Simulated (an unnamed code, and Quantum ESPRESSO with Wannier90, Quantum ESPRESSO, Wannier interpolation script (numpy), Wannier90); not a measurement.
## 2H WTe2 monolayer: Hall conductivities by two programs

Aim: run one cell of 2H WTe2 monolayer through two programs and see how far the Hall conductivities agree.

Method: PBE, plane waves, spinors with spin–orbit coupling; Wannier interpolation, in the unnamed code, and Quantum ESPRESSO with Wannier90.

### Step 1. The structure

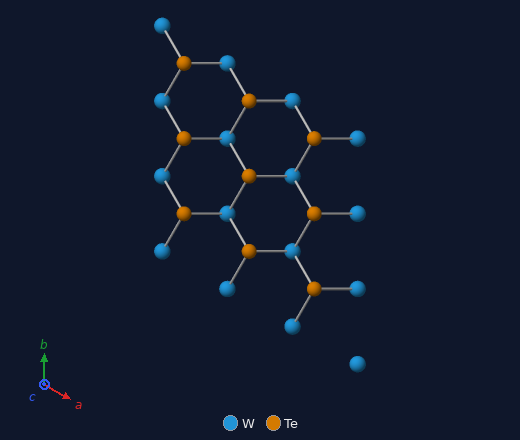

The cell as given, from above (tungsten blue, tellurium orange). 3×3×1 cells are drawn. Bonds to atoms that aren't drawn are left out. Some periodic images of atoms are drawn too.

The cell holds 3 atoms: 1 W and 2 Te. Cell: a = 3.822 Å, b = 3.822 Å, c = 16.890 Å, α = 90.0°, β = 90.0°, γ = 120.0°. own sheet built from covalent radii, 13 A of vacuum; start for a relaxation. Vacuum lies along c.

 

### Step 2. Coarse relaxation

The built sheet is only a guess, so atoms and in-plane cell are relaxed first, cheaply: no spin–orbit coupling and a coarse mesh. The height of the cell is held.

Contents of input.yaml:

```yaml
crystal:
  lattice:
    - [3.822, 0.0, 0.0]
    - [-1.911, 3.309949, 0.0]
    - [0.0, 0.0, 16.89]
  atoms:
    - { symbol: W, position: [0.0, 0.0, 0.5] }
    - { symbol: Te, position: [0.33333333, 0.66666667, 0.61502512] }
    - { symbol: Te, position: [0.33333333, 0.66666667, 0.38497488] }
kpoints:
  mp_grid: { grid: [5, 5, 1] }
scf:
  occupations: { method: fermi_dirac, width: 0.05 }
  max_iter: 100
hamiltonian:
  xc: pbe
relax:
  adjacent_minimum: "off"
  f_tol: 0.05
  max_steps: 40
  cell: { fix: [c, alpha, beta] }
```

The run is started by

```sh
$ dft run input.yaml --threads 4 --pin off --max-ram 10240MiB --backend cpu --events-out ev --progress --plain --runs-dir out
```

Numbers of over 12 decimals in the logs are rounded to 6 here.

The program printed:

```text
Engine: dft, aarch64-unknown-linux-gnu
Pseudopotentials: kind: paw
Pseudopotential: W, paw, valence charge 14, recommended cutoff 420 eV (normal), W.paw
Pseudopotential: Te, paw, valence charge 16, recommended cutoff 420 eV (normal), Te.paw
Functional definition: PBE
  parameter kappa = 0.804
  parameter beta = 0.066725
  exchange = pbe_x(kappa = kappa, mu = beta*pi^2/3)
[...]
F+E_penalty+E_count = -24344.92892745 eV   max|allowed force component| = 1.211e-3 eV/Å   (the final SCF, on the basis selected at the relaxed cell)
  cell:  # Å, volume = 185.6049 Å³
    - [3.562169, 0, 0.0]
    - [-1.781085, 3.084929, 0.0]
    - [0.0, 0.0, 16.89]
  atoms:
    - { symbol: W, position: [3.700743442989875e-17, 3.2895496857430804e-17, 0.500000] }
    - { symbol: Te, position: [0.333333, 0.666667, 0.607261] }
    - { symbol: Te, position: [0.333333, 0.666667, 0.392739] }
[key lines of the parts left out:]
SCF converged after 8 iterations
Free energy (F): -24344.928927 eV
Fermi energy:    2.932375 eV
P = ⅓ Tr σ = -0.0045 GPa (-0.045 kbar)
```

The job ended after 3.7 s (4 threads of Arm Neoverse V2, shared host; peak memory 0.47 GiB; 12 s of CPU time).

The steps of the relaxation:

| step | energy less that of the first step (eV) | largest force component (eV/Å) | pressure (GPa) | volume (Å³) |
| --- | --- | --- | --- | --- |
| 1 | 0.0000 | 2.2931 | -5.83 | 213.67 |
| 2 | -0.7111 | 0.1000 | -1.99 | 206.11 |
| 3 | -0.8980 | 0.2425 | 0.36 | 186.41 |
| 4 | -0.9020 | 0.0804 | -0.13 | 185.43 |
| 5 | -0.9024 | 0.0017 | 0.00 | 185.60 |
| 6* | -0.9006 | 0.0012 | 0.00 | 185.60 |

Relaxation steps marked * repeat the geometry before them on a plane-wave basis chosen anew for their cell, so energy and pressure can jump there.

The run keeps the 12 symmetry operations that it works with, so distortions that break them were not tested.

| cell as run | before | after | change |
| --- | --- | --- | --- |
| a (Å) | 3.822 | 3.562 | -6.8 % |
| b (Å) | 3.822 | 3.562 | -6.8 % |

The atoms that moved most (Å, along periodic axes as changes of fractional coordinates times the final cell, across vacuum about the mean position):

| atom | dx | dy | dz | length |
| --- | --- | --- | --- | --- |
| Te2 | 0.000 | 0.000 | -0.131 | 0.131 |
| Te3 | 0.000 | 0.000 | 0.131 | 0.131 |

Final coordinates:

```xyz
3
Lattice="3.5622 0.0000 0.0000 -1.7811 3.0849 0.0000 0.0000 0.0000 16.8900" Properties=species:S:1:pos:R:3
W     0.0000    0.0000    8.4450
Te    0.0000    2.0566   10.2566
Te    0.0000    2.0566    6.6334
```

### Step 3. Relaxation

A finer mesh and a tighter force limit finish the relaxation; a new start also renews the basis for the changed cell.

Contents of input.yaml:

```yaml
crystal:
  lattice:
    - [3.5621694896, 0.0, 0.0]
    - [-1.7810847448, 3.0849292706, 0.0]
    - [0.0, 0.0, 16.89]
  atoms:
    - { symbol: W, position: [0.0, 0.0, 0.5] }
    - { symbol: Te, position: [0.3333333333, 0.6666666667, 0.6072607253] }
    - { symbol: Te, position: [0.3333333333, 0.6666666667, 0.3927392747] }
kpoints:
  mp_grid: { grid: [8, 8, 1] }
scf:
  occupations: { method: fermi_dirac, width: 0.05 }
  max_iter: 100
hamiltonian:
  xc: pbe
relax:
  adjacent_minimum: "off"
  f_tol: 0.01
  max_steps: 60
  cell: { fix: [c, alpha, beta] }
```

The program printed:

```text
[...]
Crystal: 3 atoms, lattice volume = 185.605 Å³
Basis set: ecut = 420 eV, 3579 PW (Γ), exchange–correlation on 48×48×240 points (8 copies of the dense FFT grid, shifted against one another)
Bands: 28, of which v1, the nominal top of the filled ones, is band 23 counted from 1 (22 counted from 0)
Symmetry: 12 space group operations
[...]
k-points: 10 of 64 (time reversal used)
[...]
P = ⅓ Tr σ = -0.0036 GPa (-0.036 kbar)
--- Relaxed structure (3 steps of the walk, 2 accepted, 1 SCFs on fresh bases) ---
[...]
cell:  # Å, volume = 185.2351 Å³
    - [3.558619, 0.0, 0.0]
    - [-1.779309, 3.081854, 0.0]
    - [0.0, 0.0, 16.89]
  atoms:
    - { symbol: W, position: [0.0, -2.8783559898885975e-17, 0.500000] }
    - { symbol: Te, position: [0.333333, 0.666667, 0.607377] }
    - { symbol: Te, position: [0.333333, 0.666667, 0.392623] }
[key lines of the parts left out:]
SCF converged after 4 iterations
Free energy (F): -24344.933404 eV
Fermi energy:    2.973201 eV
```

Wall time 3.4 s (4 threads); peak memory 0.44 GiB.

Little changed from the start: no atom moved by 0.005 Å and no cell edge by 0.1 %.

### Step 4. SCF on spinors, the unnamed code

A spin Hall current needs spin–orbit coupling here, so the states are spinors from the start. The run fixes the density and the energy scale for the windows of the Wannier step. A path through the zone is solved too, as a test for the model.

Contents of input.yaml:

```yaml
crystal:
  lattice:
    - [3.5586188062, 0.0, 0.0]
    - [-1.7793094031, 3.0818542885, 0.0]
    - [0.0, 0.0, 16.89]
  atoms:
    - { symbol: W, position: [0.0, 0.0, 0.5] }
    - { symbol: Te, position: [0.3333333333, 0.6666666667, 0.6073770544] }
    - { symbol: Te, position: [0.3333333333, 0.6666666667, 0.3926229456] }
kpoints:
  mp_grid: { grid: [7, 7, 1] }
  band_path:
    path:
      - [0.0, 0.0, 0.0]
      - [0.5, 0.0, 0.0]
      - [0.3333333333, 0.3333333333, 0.0]
      - [0.0, 0.0, 0.0]
    npoints: 15
scf:
  occupations: { method: fermi_dirac, width: 0.05 }
  n_extra_bands: 12
  max_iter: 120
hamiltonian:
  xc: pbe
magnetization:
  noncollinear: true
  spin_orbit: true
output:
  write_bands: true
  eigenvalues: true
checkpoint:
  write: ck
```

The program printed:

```text
[...]
non-collinear run that drives no moment, with spin-orbit: no starting moment large enough to seed its density (crystal.atoms[].spin), no starting occupations that ask for one, no magnetisation constraint and no magnetic field, so the semilocal B_xc is pinned to zero
Crystal: 3 atoms, lattice volume = 185.235 Å³
Basis set: ecut = 420 eV, 3579 PW (Γ)
[...]
k-point 0: bands = [... 42 lower, 1.7563, 1.7563, 2.0733, 2.0733, 5.0973, 5.0973, 5.4897, 5.4897, ... 8 higher]
  k-point 1: bands = [... 42 lower, 1.5117, 1.5117, 1.9657, 1.9657, 4.5719, 4.5719, 4.7595, 4.7595, ... 8 higher]
  k-point 2: bands = [... 42 lower, 1.3400, 1.3400, 1.5950, 1.5950, 3.9992, 3.9992, 4.4549, 4.4549, ... 8 higher]
  k-point 7: bands = [... 42 lower, 0.5992, 0.6149, 2.0408, 2.4475, 3.6925, 3.8267, 4.5192, 4.6402, ... 8 higher]
[key lines of the parts left out:]
SCF converged after 9 iterations
Magnetization: |M| = 0.0000 μB,  M = (+0.0000, +0.0000, +0.0000) μB
Free energy (F): -24374.957453 eV
Fermi energy:    3.057297 eV
```

It took 20 s on 4 threads; peak memory 1.1 GiB; 76 s of CPU time.

Numbers from this step:

```yaml
fermi_energy: 3.057 eV
gap_the_smaller_of_mesh_and_path: 0.745 eV
```

The run, held to time reversal, converged; its Fermi energy lies at 3.06 eV on this program's zero.

### Step 5. Topological invariants

The run restarts from the converged density, follows the filled states over planes of the zone, and reads parities where the symmetry of the state allows it.

input.yaml, the sections that differ from step 4:

```yaml
kpoints:
  mp_grid: { grid: [7, 7, 1] }
checkpoint:
  read: ck
output:
  topological_invariants: true
# crystal, scf, hamiltonian, magnetization: as in step 4
```

The program printed:

```text
[...]
Crystal: 3 atoms, lattice volume = 185.235 Å³
Basis set: ecut = 420 eV, 3579 PW (Γ)
Bands: 58, of which v1, the nominal top of the filled ones, is band 46 counted from 1 (45 counted from 0)
Symmetry: 12 space group operations + 12 with time reversal
[...]
k-points: 8 of 49 (time reversal used)
[...]
--- Topological invariants of the lowest 46 bands, as many as the electrons (of this functional, at the state reached) ---
  two sampled axes: the sheet's index is ν = 0
  bands 46 and 47 are separated throughout the plane, as estimated from the states at the SCF's k-points
  smallest direct gap kept (no minimum is searched for): 0.7454 eV, known to 5.9e-4 eV, at k = (0.3319, 0.3319, 0.0000) in reciprocal vectors
  plane       ν
  k3 = 0      0
[key lines of the parts left out:]
Converged-ψ floor refinement (derivative, response, wavefunction or occupation consumer): ⟨swp⟩=8.5  Hψ=3089  notcnv=0
SCF converged after 3 iterations
Magnetization: |M| = 0.0000 μB,  M = (+0.0000, +0.0000, +0.0000) μB
Free energy (F): -24374.957453 eV
Fermi energy:    3.057347 eV
```

It took 23 s on 4 threads; peak memory 1.1 GiB; 87 s of CPU time.

Planes of the zone:

```csv
normal,place,result
b3,centre,ν = 0
```

The Z₂ index is 0: no edge states are protected by time reversal.

### Step 6. Overlaps and projections

Hall sums need up to millions of k-points, far too many to solve directly. Wannier functions carry the Hamiltonian from a coarse mesh to any point. States in the frozen window are kept exactly on the mesh, and the wide outer window gives the s and p orbitals states to project on.

Trial orbitals: W 6s, W 5d, Te 5s and Te 5p (28 spinor functions). The windows are counted from the Fermi energy of the run before: outer to 10.0 eV above it, frozen to 2.6 eV.

Changes to input.yaml since step 5:

```diff
@@ -23,2 +23,10 @@
 output:
-  topological_invariants: true
+  wannier:
+    kmesh: [5, 5, 1]
+    projections:
+      - { species: W, l: s, shell: 6 }
+      - { species: W, l: d, shell: 5 }
+      - { species: Te, l: s, shell: 5 }
+      - { species: Te, l: p, shell: 5 }
+    seedname: w
+    disentanglement: { window: [-10.69, 13.07], frozen_window: [-10.69, 5.7] }
```

The program printed:

```text
[...]
Crystal: 3 atoms, lattice volume = 185.235 Å³
Basis set: ecut = 420 eV, 3579 PW (Γ)
Bands: 58, of which v1, the nominal top of the filled ones, is band 46 counted from 1 (45 counted from 0)
Symmetry: 12 space group operations + 12 with time reversal
[...]
k-points: 8 of 49 (time reversal used)
Projection manifold: j_resolved (fully-relativistic pseudo-atomic orbitals)
[...]
k-point 0: bands = [... 42 lower, 1.7564, 1.7564, 2.0734, 2.0734, 5.0973, 5.0973, 5.4897, 5.4897, ... 8 higher]
  k-point 1: bands = [... 42 lower, 1.5118, 1.5118, 1.9658, 1.9658, 4.5719, 4.5719, 4.7596, 4.7596, ... 8 higher]
  k-point 2: bands = [... 42 lower, 1.3401, 1.3401, 1.5950, 1.5950, 3.9992, 3.9992, 4.4550, 4.4550, ... 8 higher]
  k-point 7: bands = [... 42 lower, 0.5993, 0.6150, 2.0408, 2.4476, 3.6926, 3.8268, 4.5193, 4.6403, ... 8 higher]
[key lines of the parts left out:]
SCF converged after 3 iterations
Magnetization: |M| = 0.0000 μB,  M = (+0.0000, +0.0000, +0.0000) μB
Free energy (F): -24374.957453 eV
Fermi energy:    3.057347 eV
```

It took 18 s on 4 threads; peak memory 1 GiB; 68 s of CPU time.

The run warns that some states missed the solver's threshold; the test on the path below shows whether that reached the model.

The run wrote the overlaps, projections and energies for the next step.

### Step 7. Sums over the zone

The spin Berry curvature peaks sharply where spin–orbit coupling splits states near the Fermi energy, so the sum is repeated on finer meshes, and a temperature smooths the occupation step.

A script picks the subspace from the projections, lowers the spread by a short descent, and takes spin and orbital operators from the orthonormalised projections. Pairs of states closer than 0.02 eV are damped in the spin and orbital sums (the key broadening serves the optics alone). Meshes are rounded to multiples of the Wannier mesh, and the results are averaged over the point group, which imposes its zeros and equalities. The tops of the windows are set anew from the energies on the Wannier mesh. The cell holds 16.9 Å along the normal, vacuum included. Logs give S/cm of that cell; tables and results give the sheet's conductance, and components with a current or field along the normal have no meaning.

Contents of berry.in:

```
seed = w
model = projections
fermi_energy = 3.07184
temperature = 100
threads = 4
meshes = 55 55 1  115 115 1  170 170 1
reduce_mesh = true
outer_window = -10.69 12.64
frozen_window = -10.69 6.16
subspace_iterations = 15
spread_steps = 150
start = atomic
broadening = 0.05
plane = -0.5 -0.5 -0.0  1 0 0  0 1 0
plane_points = 61
bands_file = bands.tsv
path = 0 0 0  0.5 0 0  0.33333333 0.33333333 0  0 0 0
check_window = 1.87
```

The run is started by

```sh
$ python berry.py berry.in
```

The program printed:

```text
Wannier interpolation of Berry-phase quantities

 bands 78, functions 28, k-points 25 (5 5 1), neighbours 8
 states in the outer window: 44 to 49; frozen: 24 to 26
 subspace: Omega_I = 48.6097 A^2 after 15 iterations; least singular value of the projections 3.42e-01; spread descent 150 steps; share on the trial orbitals 0.9742
 total spread 60.5553 A^2
   n      centre (A)                     spread (A^2)
   1    0.0002    0.0225    8.4451     4.3817
   2   -0.0015    0.0225    8.4449     4.3795
   3    0.0003   -0.0044    8.4449     1.9785
   4   -0.0048   -0.0045    8.4450     1.9800
   5    0.0000   -0.0058    8.4450     2.0029
   6    0.0009   -0.0058    8.4450     2.0027
[...]
sums are averaged over 24 operations of the point group (12 with time reversal)

 bands on the path within 1.87 eV of the Fermi level: miss against the run's own, r.m.s. 26.7 meV, largest 190 meV (662 levels)
 model ready after 3 s

 anomalous Hall conductivity at the Fermi level (S/cm)
   mesh            T = 0: yz          zx          xy    |  T: yz          zx          xy       seconds   points summed
   55   55    1          0.0         0.0         0.0  |         0.0         0.0         0.0       1.0      3025
  115  115    1          0.0         0.0         0.0  |         0.0         0.0         0.0       0.5      1400
  170  170    1          0.0         0.0         0.0  |         0.0         0.0         0.0       1.0      2850
 mesh 55 55 1: spin Hall z:xy x:yz y:zx       9.5       6.2       5.6; orbital     371.2     170.3     494.2; Nernst   0.000   0.000   0.000
 mesh 115 115 1: spin Hall z:xy x:yz y:zx       6.1       6.1       5.6; orbital     359.7     170.3     497.0; Nernst   0.000   0.000   0.000
 mesh 170 170 1: spin Hall z:xy x:yz y:zx       6.1       6.1       5.6; orbital     359.7     170.3     497.0; Nernst   0.000   0.000   0.000
 largest part removed by the averaging on the shifted mesh 55 55 1 (noise of model and mesh): ahc 0, shc 0, ohc 7

 at the Fermi level, T = 100 K: states below 18.000, density of states 0.000 /eV a cell
[...]
plasma energies xx yy zz (eV):    0.000    0.000    0.000
[...]
spin Hall conductivity ((hbar/e) S/cm); rows current, columns field
   x         0.0        0.0        0.0
             0.0        0.0        6.1
             0.0       -5.6        0.0
   y         0.0        0.0       -6.1
             0.0        0.0        0.0
             5.6        0.0        0.0
   z         0.0        6.1        0.0
            -6.1        0.0        0.0
             0.0        0.0        0.0
 orbital (atom-centred) Hall conductivity ((hbar/e) S/cm); rows current, columns field
   x         0.0        0.0        0.0
             0.0        0.0      170.3
             0.0     -497.0        0.0
   y         0.0        0.0     -170.3
             0.0        0.0        0.0
           497.0        0.0        0.0
   z         0.0      359.7        0.0
          -359.7        0.0        0.0
             0.0        0.0        0.0
[...]
curvature map on 61 x 61 points: largest |Omega| x y z (A^2)        0.6        0.6       52.4

 done after 7 s
```

It took 7.6 s on 4 threads; peak memory 0.15 GiB.

The model follows the run's bands within 1.87 eV of the Fermi energy to 27 meV r.m.s. and 190 meV at worst, inside the 50 and 400 meV that were set as limits.

On the meshes from coarse to fine the spin Hall component z:xy at 100 K reads 0.041, 0.027 and 0.027 (hbar/e) e²/h. The value is small.

T = 100 K, mesh [170, 170, 1]. Table of spin Hall conductivity, z:xy by shift of the Fermi energy, zero at the neutral filling:

```csv
shift of the Fermi energy (eV),"spin Hall conductivity, z:xy ((hbar/e) e²/h)"
-1.50,-1.25
-1.25,-0.361
-1.00,-0.323
-0.75,-0.244
-0.50,-0.09
-0.25,0.027
0.00,0.027
0.25,0.027
0.50,0.033
0.75,-0.044
1.00,0.928
1.25,1.42
1.50,0.619
```

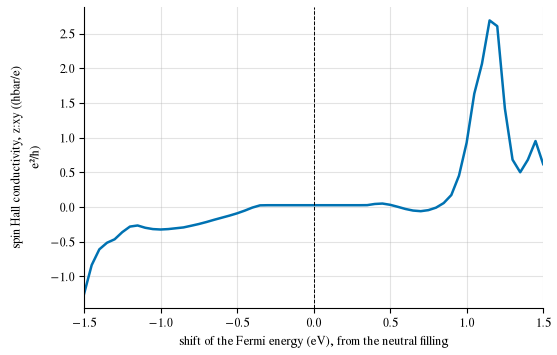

Spin Hall conductivity, z:xy, plotted against shift of the Fermi energy.

### Step 8. SCF on spinors, Quantum ESPRESSO

The second program starts from the same cell.

Contents of scf.in:

```
&control
  calculation = 'scf', prefix = 'w', outdir = './tmp', pseudo_dir = './pseudo'
/
&system
  ibrav = 0, nat = 3, ntyp = 2
  ecutwfc = 68
  occupations = 'smearing', smearing = 'fd', degauss = 0.003675
  nbnd = 59
  noncolin = .true., lspinorb = .true.
/
&electrons
  conv_thr = 1e-09, mixing_beta = 0.4, mixing_mode = 'plain', electron_maxstep = 100
/
CELL_PARAMETERS angstrom
 3.55861881 0.00000000 0.00000000
 -1.77930940 3.08185429 0.00000000
 0.00000000 0.00000000 16.89000000
ATOMIC_SPECIES
 W 1.0 W.upf
 Te 1.0 Te.upf
ATOMIC_POSITIONS crystal
 W 0.00000000 -0.00000000 0.50000000
 Te 0.33333333 0.66666667 0.60737705
 Te 0.33333333 0.66666667 0.39262295
K_POINTS automatic
 7 7 1 0 0 0
```

The run is started by

```sh
$ OMP_NUM_THREADS=1 mpirun -n 4 pw.x -nk 4 -in scf.in > scf.out
```

The program printed:

```text
[excerpt: banner, timings and solver notes left out]
Program PWSCF v.7.5 starts
     bravais-lattice index     =            0
     lattice parameter (alat)  =       6.7248  a.u.
     unit-cell volume          =    1250.0282 (a.u.)^3
     number of atoms/cell      =            3
     number of atomic types    =            2
     number of electrons       =        46.00
     number of Kohn-Sham states=           59
[...]
Called by electrons:
     Called by c_bands:
     Called by *egterg:
     Called by h_psi:
     General routines
     Parallel routines
=------------------------------------------------------------------------------=
   JOB DONE.
=------------------------------------------------------------------------------=
=------------------------------------------------------------------------------=
   JOB DONE.
=------------------------------------------------------------------------------=
[key lines of the parts left out:]
!    total energy              =    -571.24789595 Ry
the Fermi energy is     3.1466 ev
convergence has been achieved in  10 iterations
```

Numbers from this step:

```yaml
fermi_energy: 3.147 eV
```

The run, held to time reversal, converged; its Fermi energy lies at 3.15 eV on this program's zero.

(Continued in part 2 of 2.)

[Logs and program files are shortened in this print: banners, set-up blocks, solver, clock and traceback lines can be left out without a mark of their own.]

[Logs are printed without paths, hosts, clocks, repeated set-up lines and the standing remarks that a program may print on its own settings, such as how far it seeks lower states.]

[Hosts, paths, dates, database ids (printed as entryN), source tags and the programs' standing remarks are cut or masked in the printed files.]

[Where a cell is said to come from a database of computed structures, the database is the Materials Project.]

[Lattice constants of own cells that a recipe calls measured were typed without a cited source.]
